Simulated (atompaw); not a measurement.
# Pseudopotential generation, with input and output: Ir

System: iridium (Ir, Z = 77), core [Kr] 4d10 4f14 5s2, reference valence 5p6 5d6 6s0 6p0 (an ion of charge +3), valence charge 15.
Method: PAW (atompaw) potential, LDA (PW92), scalar-relativistic, made with atompaw 4.2.0.5.

### Input
```
Ir 77
LDA-PW scalarrelativistic loggrid 2001 logderivrange -8 5 326
6 6 5 4 0 0
6 0 0
6 1 0
5 2 6
0 0 0
c
c
c
c
c
v
c
c
c
v
v
c
c
v
c
2
2.00 1.75 1.50 1.70
y
0.1
n
n
y
-1.4
n
custom polynom2 7 10 vanderbiltortho sinc
3 0 troulliermartins
1.82
1.95
1.30
2.00
2.00
2.00
```

The lines that ask for output files, and the closing END, are left off the end of the input.

Hardware: 1 CPU thread, shared host.

Run as:
```bash
atompaw < Ir.input > Ir.log
```

### Log
```
 Completed calculations for Ir (AE)

 Exchange-correlation type: LDA, Perdew-Wang correlation

 Radial integration grid is logarithmic
 r0 =   8.9017562E-05 h =   6.8543523E-03   n =      2001 rmax =   8.0000000E+01

 Scalar relativistic calculation

 AEatom converged in  38 iterations
   nz     =  77.00
   delta  =       9.513948593892E-17

 All Electron Orbital energies:
  n  l      occupancy      energy
  1  0      2.0000000E+00 -5.5938740E+03
  2  0      2.0000000E+00 -9.8058871E+02
  3  0      2.0000000E+00 -2.3112102E+02
  4  0      2.0000000E+00 -5.1101731E+01
  5  0      2.0000000E+00 -9.5521673E+00
  6  0      0.0000000E+00 -2.3380000E+00
  2  1      6.0000000E+00 -8.5245494E+02
  3  1      6.0000000E+00 -1.9366324E+02
  4  1      6.0000000E+00 -3.8813128E+01
  5  1      6.0000000E+00 -6.3467100E+00
  6  1      0.0000000E+00 -1.6765711E+00
  3  2      1.0000000E+01 -1.5238218E+02
  4  2      1.0000000E+01 -2.3724978E+01
  5  2      6.0000000E+00 -2.7335212E+00
  4  3      1.4000000E+01 -6.9410232E+00

 Total energy
   Total                    :   -35630.66545341241726

 ---
 Completed calculations for Ir (SC)

 Exchange-correlation type: LDA, Perdew-Wang correlation

 Radial integration grid is logarithmic
 r0 =   8.9017562E-05 h =   6.8543523E-03   n =      2001 rmax =   8.0000000E+01

 Scalar relativistic calculation

 SCatom converged in   5 iterations
   nz     =  77.00
   delta  =       1.159368997421E-17

 Valence Electron Orbital energies:
  n  l      occupancy      energy
   6  0      0.0000000E+00 -2.3380000E+00
   5  1      6.0000000E+00 -6.3467100E+00
   6  1      0.0000000E+00 -1.6765711E+00
   5  2      6.0000000E+00 -2.7335212E+00

 Total energy
   Total                    :   -35630.66545341396704
   Valence                  :     -795.07227707569325

 PAW parameters:
       lmax =            2
         rc =    2.0023905643517357
        irc =         1463
   rc_shape =    1.7578700398370553
    rc_vloc =    1.5014692388718534
    rc_core =    1.7103261009854669
   Vloc: Norm-conserving Troullier-Martins with l= 3;e=   0.0000E+00
   Projector type: improved polynomial pseudization + Vanderbilt ortho.
   Sinc^2 compensation charge shape zeroed at   1.7579E+00

 Number of basis functions     6
 No.   n  nodes  l      Energy         Cp coeff         Occ
  1    6    5    0   -0.2338000E+01  0.6749491E+01  0.0000000E+00
  2  999    6    0    0.1000000E+00  0.2073605E+01  0.0000000E+00
  3    5    3    1   -0.6346710E+01  0.4258608E+00  0.6000000E+01
  4    6    4    1   -0.1676571E+01  0.5416205E+01  0.0000000E+00
  5    5    2    2   -0.2733521E+01 -0.8993238E+01  0.6000000E+01
  6  999    3    2   -0.1400000E+01 -0.1180620E-01  0.0000000E+00

 Eigenvalues of overlap operator (in the basis of projectors):
    1       -1.42375546E-01
    2        3.35177722E-03
    3        9.78461388E-01
    4        2.81655934E+00
    5        4.19752308E+02
    6        2.50795583E+03

The overlap operator has at least one negative eigenvalue!
It might be not positive definite...
Program is stopping.
This probably means that your projectors are too similar
or that your PAW basis is incomplete.
Advice: try to change your input parameters (f.i. : reference energies).
```

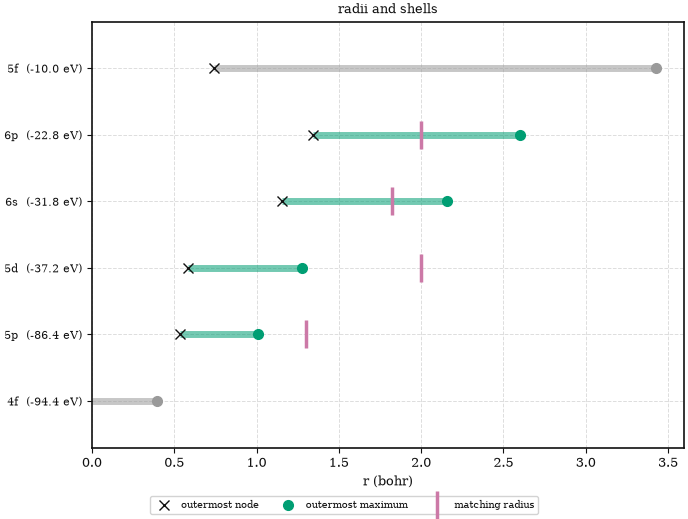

**Figure 1.** Outer shells of the all-electron reference atom: each bar runs from the outermost node (or the nucleus) to the outermost maximum of u(r); the tick is the radius chosen for the pseudo-wave. Shells without a tick have no pseudo-wave of their own. Levels, nodes and maxima are from ld1.x, scalar-relativistic.

- Radii against the shells: 5p: 1.30 bohr, outside the maximum; 5d: 2.00 bohr, outside the maximum; 6s: 1.82 bohr, between node and maximum; 6p: 2.00 bohr, between node and maximum.

### What the run reported

```tsv
quantity	value
outcome	ended with an error
wall time	26 s
```

### What went wrong

The generator stopped with the message “atompaw: The overlap operator has at least one negative eigenvalue!”. In words: the overlap operator built from these waves and projectors is not positive definite.
